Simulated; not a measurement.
# Gate voltage at the highest density: alpha-Ga2Se3 ferroelectric layer

A layer charged from two gates alike needs a voltage that grows with the carrier density; the slope is e over the total capacitance.

**Method.** Plane waves with PAW datasets (the program's set soft_2), LDA; isolated slab, charged sheets 6 Å from the outer atoms behind model barriers, atoms held, Fermi-Dirac smearing of 0.02585 eV. The voltage is that of the gates (their mean) against the layer's Fermi level, from the uncharged case, which has a gap of 1.01 eV.

```
  run  added electrons (10¹³ per cm²)  gate voltage (V)
run 1                           −1.00             −0.96
run 2                           −2.00             −1.45
run 3                           −4.00             −2.39
run 4                           −7.00             −3.81
run 5                          −11.00                 ?
```

Q: Estimate the withheld value from the rows shown.

A least-squares line through the 4 rows shown has slope 0.4740 and intercept −0.4935; no row lies more than 0.01 V off it. The capacitance is 1.602/0.4740 = 3.38 µF/cm², against 2.95 µF/cm² for plates 6 Å apart in vacuum on both sides; it is the larger, as where the added charge has its centre outside the outer atoms (not examined here). The intercept is mostly the shift of the Fermi level from inside the gap to the band edge. At −11.00 it gives 0.4740 × (−11.00) + (−0.4935) = −5.71 V, beyond the rows fitted. Rounding and scatter of the rows alone allow about ±0.021 V there.

The run itself gives −5.70 V: a miss of +0.01 V, or 0.2 % of the value. The line holds within the rounding of the rows.

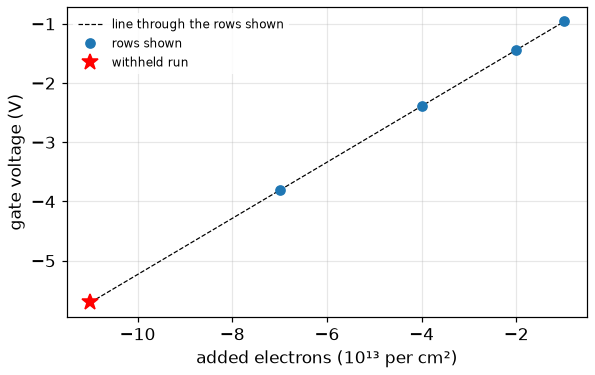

The fit and the withheld run.

Caveats: The gates are model sheets, not atoms, and low densities sample few k-points.

Wall times in the study that this comes from, which may hold more runs than are used here (LDA, Ga2Se3, 5 atoms, cutoff 420 eV), all on 4 threads of Arm Neoverse V1, shared host:

| run | charge | k-mesh | wall time |
| --- | --- | --- | --- |
| cell relaxation | 0 | 12×12×1 | 89 s |
| SCF, bands and DOS | 0 | 42×42×1 | 3.4 min |
| SCF and bands | +0.01206 | 42×42×1 | 3.8 min |
| SCF and bands | +0.024122 | 42×42×1 | 3.2 min |
| SCF and bands | +0.048242 | 42×42×1 | 3.4 min |
| SCF and bands | +0.084424 | 42×42×1 | 3.4 min |
| SCF and bands | +0.132666 | 42×42×1 | 3.4 min |
| SCF, bands and DOS | -0.024122 | 42×42×1 | 3.2 min |
| SCF, bands and DOS | -0.072364 | 42×42×1 | 3.1 min |

[Logs are printed without paths, hosts, clocks, repeated set-up lines and the standing remarks that a program may print on its own settings, such as how far it seeks lower states.]
